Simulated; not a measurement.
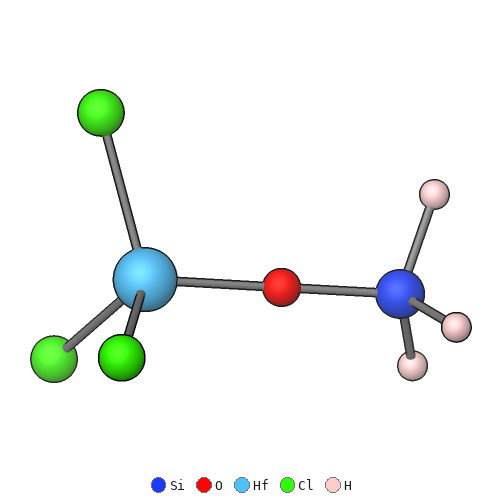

The structure as it stands in the input.

Input:

```yaml
crystal:
  periodic: [false, false, false]
  atoms:
    - {symbol: Si, position_ang: [-1.191686, -0.662898, -1.246859]}
    - {symbol: O, position_ang: [-0.127291, -0.068764, -0.133743]}
    - {symbol: Hf, position_ang: [1.097709, 0.611098, 1.148427]}
    - {symbol: Cl, position_ang: [2.169514, -1.192229, 2.172752]}
    - {symbol: Cl, position_ang: [2.647551, 1.963280, 0.044070]}
    - {symbol: Cl, position_ang: [-0.096151, 1.854414, 2.722870]}
    - {symbol: H, position_ang: [-2.571646, -0.470070, -0.739105]}
    - {symbol: H, position_ang: [-0.918342, -2.106780, -1.446344]}
    - {symbol: H, position_ang: [-1.009669, 0.071948, -2.522067]}
basis:
  gaussian: {orbitals: def2-SVP}
hamiltonian: {xc: {name: revPBE}}
md: {timestep: 2 fs, n_steps: 30, ensemble: nvt_langevin, temperature: 500, initial_velocities: maxwell_boltzmann, friction: 0.01, seed: 418}
```

It was started with:

```sh
dft run in.yaml --threads 2 --pin off --events-out ev --progress --plain --max-ram 32768MiB --backend cpu
```

Result (its end):

```
mean field -48833.46138005 eV, -1794.5966052080 hartree, gradient 2.1e-5 eV, S^2 0.000000; 0 other end points of the search recorded, 0 dependent functions left out
the calculation of the forces begins
reference -48833.46147431 eV, -1794.5966086719 hartree; 44, 44 occupied and 89, 89 virtual orbitals, 1412 factors
1412 factors; their error is unknown
mean field -48833.46138005 eV, -1794.5966052080 hartree, gradient 1.1e-5 eV, S^2 0.000000; 1 other end points of the search recorded, 0 dependent functions left out
the calculation of the forces begins
reference -48833.46147431 eV, -1794.5966086719 hartree; 44, 44 occupied and 89, 89 virtual orbitals, 1412 factors
md step    30: t =    60.00 fs  T =   376.7 K  F+E_penalty+E_count = -48833.46138005 eV  E_kin = 0.438208 eV  (52 SCF iters)
Total energy: -48833.46147431 eV, -1794.5966086719 hartree
Atom 0 at    -1.105424    -0.758744    -1.505213 Å, force     0.079845     0.126263     1.811062 eV/Å
Atom 1 at    -0.276187    -0.007216    -0.107663 Å, force     0.812459    -0.491973    -0.573718 eV/Å
Atom 2 at     1.144789     0.630857     1.158382 Å, force    -2.091394    -0.577077    -0.024932 eV/Å
Atom 3 at     2.574764    -1.067515     2.064679 Å, force    -0.420253     0.218915    -0.103762 eV/Å
Atom 4 at     2.608526     1.932447    -0.047002 Å, force     0.475426     0.547863    -0.464652 eV/Å
Atom 5 at    -0.069357     2.016529     2.766003 Å, force     0.596973    -0.590515    -0.552675 eV/Å
Atom 6 at    -2.559451    -0.488092    -1.247763 Å, force    -0.035573    -0.002119    -0.030568 eV/Å
Atom 7 at    -0.932861    -2.293953    -1.507329 Å, force     0.212360     0.711929    -0.010048 eV/Å
Atom 8 at    -0.764951    -0.130413    -2.814397 Å, force     0.370156     0.056714    -0.050707 eV/Å
Dipole moment:    -0.178167    -0.237269    -0.434433 e Å
```

The run converged.

The run behind this (9 atoms in its input) took 97 s (wall time) on 2 threads of AMD EPYC 7R13. The host was shared with other jobs. The program was a development build.
